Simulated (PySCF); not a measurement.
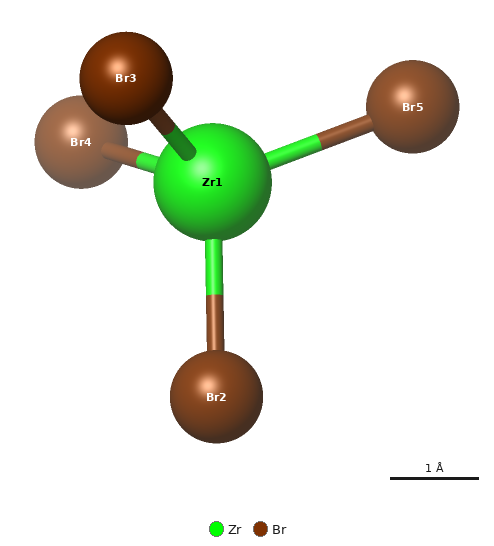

Figure 1. The input geometry (ball-and-stick view, seen on its broad side; atoms are numbered from 1 in the order of the input). Sticks mark near contacts.

**Geometry relaxation of ZrBr$_{4}$**

System: ZrBr$_{4}$, SMILES [Br][Zr]([Br])([Br])[Br].
Method: PBE0-D3(BJ)/def2-SVP geometry optimisation, gas phase (PySCF 2.14.0).

The run did not end well. It belongs to a series of runs on one base structure; here: ligand (all four): Cl to Br.

### Input
```
{"job": {"xc": "PBE0", "basis": "def2-SVP", "d3": "d3bj", "grid": 1, "maxiter": 30, "shake": 0.03, "kind": "geom"}, "charge": 0, "multiplicity": 1}
Zr     0.061360    -0.076490     0.012580
Br    -0.006790    -0.029440     2.478030
Br     2.278350     0.003230    -0.864000
Br    -1.079340     2.038240    -0.821790
Br    -1.178730    -2.046020    -0.866940
```

The first line tells a small driver script what to run in PySCF; the rest is the geometry in Å.

Machine: 1 CPU thread, shared host.

Run as:
```bash
OMP_NUM_THREADS=1 python <driver script> task.json out
```

### What the program printed
```
step   0  E = -10341.54639567  max force = 0.035923
step   1  E = -10341.54991777  max force = 0.009115
step   2  E = -10341.55025814  max force = 0.002211
step   3  E = -10341.55020289  max force = 0.003283
step   4  E = -10341.55022340  max force = 0.001889
step   5  E = -10341.55024849  max force = 0.001087
step   6  E = -10341.55025773  max force = 0.000705
step   7  E = -10341.55025781  max force = 0.000652
step   8  E = -10341.55025714  max force = 0.000622
step   9  E = -10341.55025668  max force = 0.000606
step  10  E = -10341.55025642  max force = 0.000598
step  11  E = -10341.55025628  max force = 0.000593
step  12  E = -10341.55025621  max force = 0.000592
step  13  E = -10341.55025614  max force = 0.000589
step  14  E = -10341.55025606  max force = 0.000587
step  15  E = -10341.55025598  max force = 0.000586
step  16  E = -10341.55025590  max force = 0.000583
step  17  E = -10341.55025582  max force = 0.000580
step  18  E = -10341.55025574  max force = 0.000579
step  19  E = -10341.55025565  max force = 0.000576
step  20  E = -10341.55025557  max force = 0.000574
step  21  E = -10341.55025548  max force = 0.000572
step  22  E = -10341.55025539  max force = 0.000570
step  23  E = -10341.55025531  max force = 0.000568
step  24  E = -10341.55025522  max force = 0.000565
step  25  E = -10341.55025512  max force = 0.000563
step  26  E = -10341.55025504  max force = 0.000561
step  27  E = -10341.55025494  max force = 0.000558
step  28  E = -10341.55025485  max force = 0.000555
step  29  E = -10341.55025476  max force = 0.000554
step  30  E = -10341.55025466  max force = 0.000551
optimisation not converged
```

### Trajectory as extended XYZ (Å, eV, eV/Å), 31 frames, from step=0 to step=30
```
5
Properties=species:S:1:pos:R:3:forces:R:3 step=0 energy=-281407.81102
Zr    0.0614   -0.0765    0.0126   -1.8472   0.6985  -0.0130
Br   -0.0068   -0.0294    2.4780    0.0790  -0.0364   0.0839
Br    2.2784    0.0032   -0.8640    1.1865  -0.0994  -0.3198
Br   -1.0793    2.0382   -0.8218    0.3777  -0.7033   0.2324
Br   -1.1787   -2.0460   -0.8669    0.2040   0.1407   0.0164
5
Properties=species:S:1:pos:R:3:forces:R:3 step=1 energy=-281407.90686
Zr    0.0086   -0.0423    0.0068    0.4687  -0.1442   0.0613
Br   -0.0421   -0.0209    2.4813    0.0149  -0.0271  -0.0172
Br    2.3492   -0.0228   -0.8434   -0.3547  -0.0568   0.1989
Br   -1.0685    1.9876   -0.8205   -0.1540   0.2672  -0.1647
Br   -1.1724   -2.0121   -0.8863    0.0251  -0.0391  -0.0783
5
Properties=species:S:1:pos:R:3:forces:R:3 step=2 energy=-281407.91612
Zr    0.0081   -0.0378    0.0103    0.0402   0.1033  -0.0148
Br   -0.0478   -0.0307    2.4838    0.0001  -0.0312  -0.0033
Br    2.3390   -0.0395   -0.8014   -0.1137  -0.0268   0.0854
Br   -1.0740    2.0108   -0.8474    0.0221  -0.0663  -0.0268
Br   -1.1503   -2.0133   -0.9074    0.0513   0.0210  -0.0406
5
Properties=species:S:1:pos:R:3:forces:R:3 step=3 energy=-281407.91462
Zr    0.0007   -0.0241    0.0158   -0.1547   0.0506   0.0603
Br   -0.0723   -0.0462    2.4882   -0.0301  -0.0279   0.0268
Br    2.3284   -0.0500   -0.7405    0.1688   0.0107  -0.0425
Br   -1.0707    2.0112   -0.8808    0.0083  -0.0544  -0.0258
Br   -1.1112   -2.0014   -0.9448    0.0076   0.0209  -0.0188
5
Properties=species:S:1:pos:R:3:forces:R:3 step=4 energy=-281407.91517
Zr   -0.0021   -0.0166    0.0225   -0.0658   0.0372   0.0375
Br   -0.1002   -0.0612    2.4964   -0.0419  -0.0193  -0.0140
Br    2.3396   -0.0473   -0.7077    0.0971   0.0255  -0.0320
Br   -1.0729    2.0053   -0.9058    0.0202  -0.0769  -0.0016
Br   -1.0896   -1.9907   -0.9675   -0.0097   0.0335   0.0101
5
Properties=species:S:1:pos:R:3:forces:R:3 step=5 energy=-281407.91586
Zr    0.0008   -0.0159    0.0246   -0.0212   0.0231   0.0243
Br   -0.1068   -0.0651    2.4978   -0.0401  -0.0146  -0.0112
Br    2.3454   -0.0429   -0.7085    0.0522   0.0230  -0.0154
Br   -1.0731    1.9990   -0.9096    0.0133  -0.0559  -0.0041
Br   -1.0915   -1.9856   -0.9664   -0.0042   0.0244   0.0064
5
Properties=species:S:1:pos:R:3:forces:R:3 step=6 energy=-281407.91611
Zr    0.0051   -0.0156    0.0268   -0.0023   0.0126   0.0157
Br   -0.1148   -0.0690    2.4991   -0.0362  -0.0098  -0.0082
Br    2.3507   -0.0374   -0.7100    0.0272   0.0184  -0.0031
Br   -1.0727    1.9921   -0.9133    0.0078  -0.0356  -0.0058
Br   -1.0936   -1.9805   -0.9647    0.0035   0.0144   0.0014
5
Properties=species:S:1:pos:R:3:forces:R:3 step=7 energy=-281407.91611
Zr    0.0074   -0.0156    0.0279    0.0017   0.0090   0.0115
Br   -0.1197   -0.0710    2.4997   -0.0335  -0.0076  -0.0064
Br    2.3533   -0.0344   -0.7105    0.0191   0.0157   0.0021
Br   -1.0722    1.9887   -0.9152    0.0058  -0.0267  -0.0062
Br   -1.0939   -1.9783   -0.9639    0.0070   0.0096  -0.0010
5
Properties=species:S:1:pos:R:3:forces:R:3 step=8 energy=-281407.91609
Zr    0.0086   -0.0155    0.0284    0.0027   0.0075   0.0097
Br   -0.1226   -0.0719    2.4999   -0.0320  -0.0066  -0.0056
Br    2.3546   -0.0329   -0.7107    0.0160   0.0144   0.0044
Br   -1.0720    1.9871   -0.9161    0.0048  -0.0226  -0.0063
Br   -1.0939   -1.9773   -0.9636    0.0085   0.0074  -0.0022
5
Properties=species:S:1:pos:R:3:forces:R:3 step=9 energy=-281407.91608
Zr    0.0092   -0.0155    0.0286    0.0028   0.0068   0.0087
Br   -0.1240   -0.0723    2.5000   -0.0311  -0.0061  -0.0052
Br    2.3553   -0.0321   -0.7108    0.0147   0.0137   0.0056
Br   -1.0718    1.9863   -0.9165    0.0044  -0.0207  -0.0064
Br   -1.0938   -1.9768   -0.9635    0.0092   0.0064  -0.0028
5
Properties=species:S:1:pos:R:3:forces:R:3 step=10 energy=-281407.91607
Zr    0.0095   -0.0155    0.0288    0.0029   0.0065   0.0083
Br   -0.1248   -0.0726    2.5000   -0.0307  -0.0059  -0.0050
Br    2.3556   -0.0317   -0.7108    0.0141   0.0133   0.0061
Br   -1.0717    1.9859   -0.9167    0.0042  -0.0198  -0.0064
Br   -1.0937   -1.9766   -0.9634    0.0095   0.0059  -0.0030
5
Properties=species:S:1:pos:R:3:forces:R:3 step=11 energy=-281407.91607
Zr    0.0096   -0.0155    0.0288    0.0033   0.0062   0.0082
Br   -0.1252   -0.0727    2.5000   -0.0305  -0.0058  -0.0049
Br    2.3557   -0.0316   -0.7108    0.0136   0.0132   0.0065
Br   -1.0717    1.9858   -0.9168    0.0040  -0.0192  -0.0065
Br   -1.0937   -1.9765   -0.9634    0.0096   0.0055  -0.0032
5
Properties=species:S:1:pos:R:3:forces:R:3 step=12 energy=-281407.91607
Zr    0.0097   -0.0155    0.0289    0.0031   0.0062   0.0080
Br   -0.1254   -0.0727    2.5000   -0.0304  -0.0057  -0.0048
Br    2.3558   -0.0314   -0.7108    0.0136   0.0131   0.0065
Br   -1.0717    1.9857   -0.9169    0.0040  -0.0191  -0.0065
Br   -1.0937   -1.9765   -0.9634    0.0097   0.0055  -0.0032
5
Properties=species:S:1:pos:R:3:forces:R:3 step=13 energy=-281407.91606
Zr    0.0098   -0.0155    0.0289    0.0033   0.0061   0.0079
Br   -0.1256   -0.0728    2.5001   -0.0303  -0.0057  -0.0048
Br    2.3559   -0.0314   -0.7108    0.0133   0.0130   0.0067
Br   -1.0716    1.9856   -0.9169    0.0039  -0.0188  -0.0065
Br   -1.0936   -1.9764   -0.9634    0.0097   0.0053  -0.0033
5
Properties=species:S:1:pos:R:3:forces:R:3 step=14 energy=-281407.91606
Zr    0.0098   -0.0155    0.0289    0.0032   0.0060   0.0078
Br   -0.1258   -0.0728    2.5001   -0.0302  -0.0056  -0.0048
Br    2.3560   -0.0313   -0.7108    0.0133   0.0129   0.0068
Br   -1.0716    1.9855   -0.9170    0.0039  -0.0186  -0.0065
Br   -1.0936   -1.9763   -0.9633    0.0098   0.0053  -0.0034
5
Properties=species:S:1:pos:R:3:forces:R:3 step=15 energy=-281407.91606
Zr    0.0099   -0.0155    0.0290    0.0031   0.0060   0.0077
Br   -0.1260   -0.0729    2.5001   -0.0301  -0.0056  -0.0047
Br    2.3561   -0.0312   -0.7108    0.0132   0.0128   0.0069
Br   -1.0716    1.9854   -0.9171    0.0039  -0.0184  -0.0065
Br   -1.0936   -1.9763   -0.9633    0.0099   0.0052  -0.0034
5
Properties=species:S:1:pos:R:3:forces:R:3 step=16 energy=-281407.91606
Zr    0.0100   -0.0155    0.0290    0.0033   0.0058   0.0076
Br   -0.1262   -0.0729    2.5001   -0.0300  -0.0055  -0.0047
Br    2.3561   -0.0311   -0.7108    0.0129   0.0128   0.0071
Br   -1.0716    1.9853   -0.9171    0.0038  -0.0181  -0.0065
Br   -1.0936   -1.9762   -0.9633    0.0100   0.0050  -0.0035
5
Properties=species:S:1:pos:R:3:forces:R:3 step=17 energy=-281407.91606
Zr    0.0101   -0.0155    0.0290    0.0037   0.0057   0.0076
Br   -0.1264   -0.0730    2.5001   -0.0298  -0.0054  -0.0047
Br    2.3562   -0.0310   -0.7108    0.0125   0.0127   0.0074
Br   -1.0716    1.9852   -0.9172    0.0037  -0.0177  -0.0066
Br   -1.0935   -1.9762   -0.9633    0.0100   0.0048  -0.0036
5
Properties=species:S:1:pos:R:3:forces:R:3 step=18 energy=-281407.91605
Zr    0.0101   -0.0155    0.0290    0.0032   0.0057   0.0074
Br   -0.1266   -0.0730    2.5001   -0.0298  -0.0054  -0.0046
Br    2.3563   -0.0309   -0.7108    0.0128   0.0126   0.0073
Br   -1.0715    1.9851   -0.9172    0.0037  -0.0178  -0.0065
Br   -1.0935   -1.9761   -0.9633    0.0101   0.0048  -0.0036
5
Properties=species:S:1:pos:R:3:forces:R:3 step=19 energy=-281407.91605
Zr    0.0102   -0.0155    0.0291    0.0034   0.0056   0.0073
Br   -0.1268   -0.0731    2.5001   -0.0296  -0.0053  -0.0046
Br    2.3564   -0.0308   -0.7107    0.0125   0.0125   0.0075
Br   -1.0715    1.9850   -0.9173    0.0036  -0.0174  -0.0066
Br   -1.0935   -1.9761   -0.9633    0.0102   0.0046  -0.0037
5
Properties=species:S:1:pos:R:3:forces:R:3 step=20 energy=-281407.91605
Zr    0.0103   -0.0155    0.0291    0.0033   0.0055   0.0072
Br   -0.1270   -0.0732    2.5001   -0.0295  -0.0053  -0.0045
Br    2.3565   -0.0307   -0.7107    0.0124   0.0124   0.0076
Br   -1.0715    1.9849   -0.9173    0.0036  -0.0173  -0.0066
Br   -1.0934   -1.9760   -0.9633    0.0102   0.0046  -0.0038
5
Properties=species:S:1:pos:R:3:forces:R:3 step=21 energy=-281407.91605
Zr    0.0103   -0.0155    0.0291    0.0032   0.0055   0.0071
Br   -0.1272   -0.0732    2.5002   -0.0294  -0.0052  -0.0044
Br    2.3566   -0.0306   -0.7107    0.0123   0.0123   0.0077
Br   -1.0715    1.9848   -0.9174    0.0036  -0.0171  -0.0065
Br   -1.0934   -1.9760   -0.9633    0.0103   0.0045  -0.0038
5
Properties=species:S:1:pos:R:3:forces:R:3 step=22 energy=-281407.91605
Zr    0.0104   -0.0155    0.0292    0.0034   0.0054   0.0070
Br   -0.1274   -0.0733    2.5002   -0.0293  -0.0052  -0.0044
Br    2.3566   -0.0305   -0.7107    0.0121   0.0122   0.0079
Br   -1.0715    1.9847   -0.9175    0.0035  -0.0167  -0.0066
Br   -1.0934   -1.9759   -0.9633    0.0104   0.0043  -0.0039
5
Properties=species:S:1:pos:R:3:forces:R:3 step=23 energy=-281407.91604
Zr    0.0105   -0.0155    0.0292    0.0032   0.0053   0.0068
Br   -0.1276   -0.0733    2.5002   -0.0292  -0.0051  -0.0044
Br    2.3567   -0.0304   -0.7107    0.0120   0.0122   0.0080
Br   -1.0714    1.9846   -0.9175    0.0035  -0.0166  -0.0066
Br   -1.0933   -1.9759   -0.9633    0.0104   0.0042  -0.0039
5
Properties=species:S:1:pos:R:3:forces:R:3 step=24 energy=-281407.91604
Zr    0.0106   -0.0155    0.0292    0.0033   0.0052   0.0068
Br   -0.1278   -0.0734    2.5002   -0.0291  -0.0050  -0.0043
Br    2.3568   -0.0303   -0.7107    0.0119   0.0121   0.0082
Br   -1.0714    1.9845   -0.9176    0.0034  -0.0164  -0.0066
Br   -1.0933   -1.9758   -0.9632    0.0105   0.0041  -0.0040
5
Properties=species:S:1:pos:R:3:forces:R:3 step=25 energy=-281407.91604
Zr    0.0106   -0.0155    0.0293    0.0036   0.0051   0.0067
Br   -0.1280   -0.0734    2.5002   -0.0289  -0.0050  -0.0043
Br    2.3569   -0.0302   -0.7107    0.0116   0.0120   0.0084
Br   -1.0714    1.9844   -0.9176    0.0033  -0.0160  -0.0066
Br   -1.0933   -1.9758   -0.9632    0.0105   0.0039  -0.0041
5
Properties=species:S:1:pos:R:3:forces:R:3 step=26 energy=-281407.91604
Zr    0.0107   -0.0155    0.0293    0.0032   0.0051   0.0065
Br   -0.1283   -0.0735    2.5002   -0.0289  -0.0049  -0.0042
Br    2.3570   -0.0301   -0.7107    0.0117   0.0119   0.0084
Br   -1.0714    1.9843   -0.9177    0.0033  -0.0160  -0.0066
Br   -1.0932   -1.9757   -0.9632    0.0106   0.0039  -0.0041
5
Properties=species:S:1:pos:R:3:forces:R:3 step=27 energy=-281407.91603
Zr    0.0108   -0.0155    0.0293    0.0034   0.0050   0.0065
Br   -0.1285   -0.0736    2.5002   -0.0287  -0.0049  -0.0042
Br    2.3571   -0.0300   -0.7107    0.0114   0.0118   0.0086
Br   -1.0713    1.9842   -0.9178    0.0032  -0.0156  -0.0066
Br   -1.0932   -1.9757   -0.9632    0.0107   0.0037  -0.0042
5
Properties=species:S:1:pos:R:3:forces:R:3 step=28 energy=-281407.91603
Zr    0.0109   -0.0155    0.0294    0.0037   0.0048   0.0064
Br   -0.1287   -0.0736    2.5002   -0.0286  -0.0048  -0.0042
Br    2.3571   -0.0299   -0.7106    0.0110   0.0117   0.0088
Br   -1.0713    1.9841   -0.9178    0.0031  -0.0152  -0.0067
Br   -1.0932   -1.9756   -0.9632    0.0107   0.0035  -0.0043
5
Properties=species:S:1:pos:R:3:forces:R:3 step=29 energy=-281407.91603
Zr    0.0109   -0.0155    0.0294    0.0032   0.0048   0.0062
Br   -0.1289   -0.0737    2.5002   -0.0285  -0.0048  -0.0041
Br    2.3572   -0.0298   -0.7106    0.0113   0.0116   0.0088
Br   -1.0713    1.9840   -0.9179    0.0032  -0.0153  -0.0066
Br   -1.0931   -1.9756   -0.9632    0.0108   0.0036  -0.0043
5
Properties=species:S:1:pos:R:3:forces:R:3 step=30 energy=-281407.91602
Zr    0.0110   -0.0155    0.0294    0.0034   0.0047   0.0062
Br   -0.1292   -0.0737    2.5002   -0.0283  -0.0047  -0.0041
Br    2.3573   -0.0297   -0.7106    0.0110   0.0115   0.0090
Br   -1.0713    1.9840   -0.9180    0.0031  -0.0150  -0.0066
Br   -1.0931   -1.9755   -0.9632    0.0108   0.0034  -0.0044
```

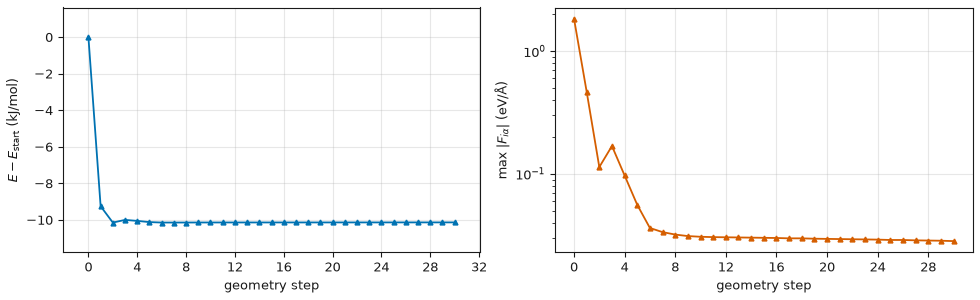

Figure 2. Progress of the relaxation, step by step (steps are counted from 0).

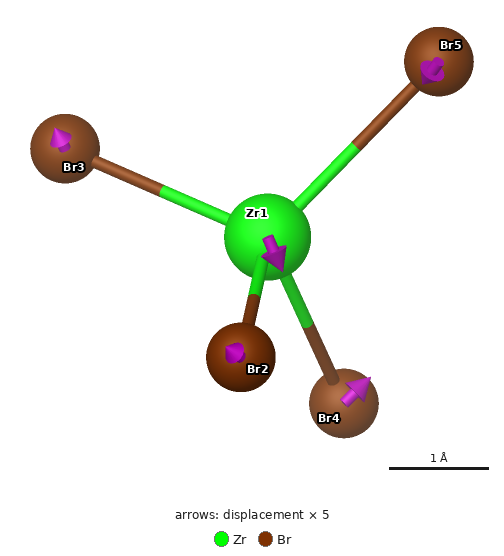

Figure 3. The starting structure with the displacements as pink arrows, magnified 5 times (ball-and-stick view, seen at a tilt). The two geometries are laid on each other by the best rigid fit. The relaxation stopped without meeting its thresholds, so the last structure isn't shown to be converged. The energy falls by 10.1 kJ/mol in 30 geometry steps. Largest force component: 1.8 eV/Å at the start, 0.028 eV/Å at the end. Zr1 moves most after the best rigid fit: 0.079 Å. By element the largest moves are Zr 0.079 Å, Br 0.078 Å. Distances before and after: Zr1–Br4 2.544 → 2.463 Å, Zr1–Br3 2.385 → 2.460 Å, Zr1–Br5 2.488 → 2.459 Å, Zr1–Br2 2.467 → 2.475 Å. Among the angles that change: Br2–Zr1–Br4 107.4° → 112.2°, Br3–Zr1–Br5 111.1° → 107.6°, Br3–Zr1–Br4 105.6° → 107.9°. (Atoms are counted from 1 in the order of the input.)

### Outcome

```tsv
quantity	value
outcome	not converged
total energy	−10341.550255 hartree
dipole moment	0.08 D
point group	C3v
wall time	9.6 min
peak memory	0.94 GiB
```

### Diagnosis

The run did not converge. At least one of its steps failed, so the values that rest on that step are not results.

Hardware used: one thread of Intel Xeon Platinum 8488C. The machine was shared with other jobs.
